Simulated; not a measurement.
## Electronic structure of ClGeH$_{3}$ in real space

Input file:

```
crystal:
  periodic: [false, false, false]
  atoms:
    - { symbol: Ge, position_ang: [0.149971, 0.030826, 0.106156] }
    - { symbol: H, position_ang: [0.56619, -0.04611, 1.578956] }
    - { symbol: H, position_ang: [1.677298, -0.046152, 0.007922] }
    - { symbol: H, position_ang: [-0.58504, 1.277892, -0.41374] }
    - { symbol: Cl, position_ang: [-0.848119, -1.763155, -0.599695] }
basis:
  gaussian: { orbitals: def2-SVP }
hamiltonian:
  xc: revpbe
  dispersion: d4
relax:
  f_tol: 0.03
  max_steps: 50
output:
  orbitals: {}
```

Run with:

```sh
dft run input.yaml --threads 1 --pin off --max-ram 2048MiB --backend cpu --events-out ev --progress --plain --runs-dir out
```

The fields are those of the run's last geometry, not of the input's.

Level of theory: RKS revPBE-D4/def2-SVP.

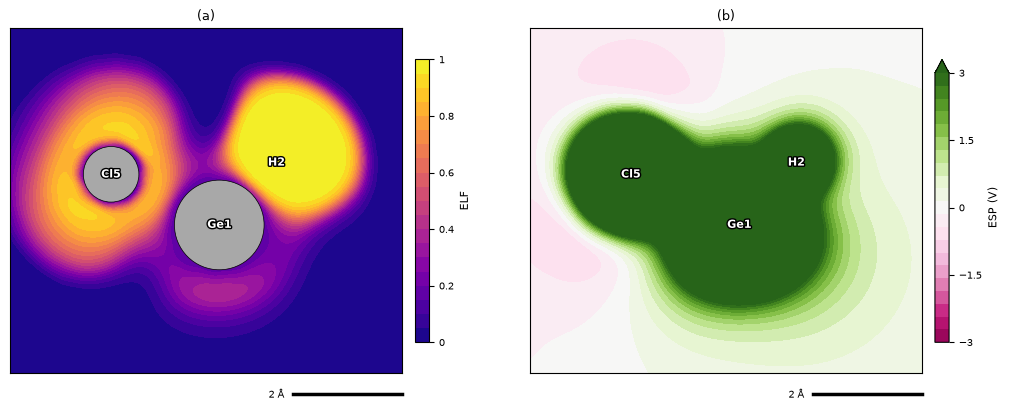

Figure 1. (a) electron localisation function; (b) electrostatic potential on the plane of atoms H2, Ge1 and Cl5. Grey discs cover the atomic cores in the ELF map.

**What do the fields say about this system?**

The section cuts through Ge, H and Cl sites. Ge–Cl (2.19 Å): the ELF peaks at about 0.85 in the valence shell of Cl, 0.8 Å from its nucleus, and is about 0.65 at the midpoint. Ge–H (1.55 Å): the ELF climbs to about 1 towards the hydrogen. The ELF also peaks beside Cl5, away from the bonds: lone-pair regions. In this plane, outside the dense part of the molecule, the potential is most negative (−0.7 V) near Cl5.

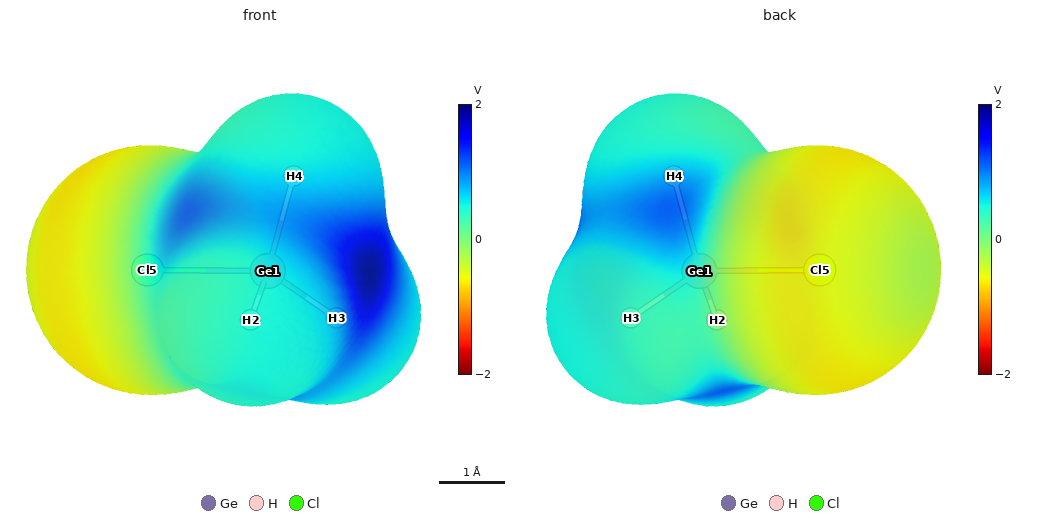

Figure 2. The molecular electrostatic potential painted on the density surface at 0.002 e/bohr³, seen from the front and from behind; the colour scale runs from red (negative) to blue (positive).

**Describe the electrostatic potential map.**

The most negative region (about −0.7 V) lies over Cl5, the most positive (about +1.9 V) over Ge1.

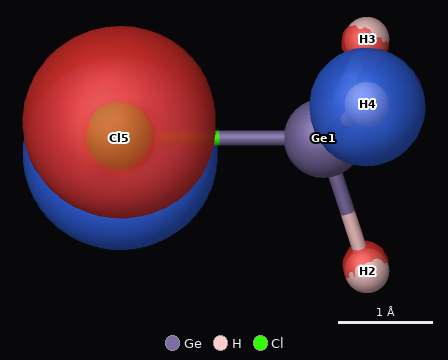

Figure 3. The HOMO at ±0.15 Å⁻³ᐟ² (red and blue are the two phases), seen from one side.

**Describe this orbital and give its energy.**

Its weight (Hirshfeld) is mainly on Cl5 (about 80 %) and Ge1 (about 10 %); largely a lone pair of Cl5. It is one of a degenerate set, so its orientation is arbitrary. Its energy is −7.14 eV.

Run time: the revPBE-D4/def2-SVP relaxation behind this (5 atoms in its input) took 7.3 s on one thread of Arm Neoverse V1, with a peak memory of 0.11 GiB. The host was shared with other jobs. The program was a development build.
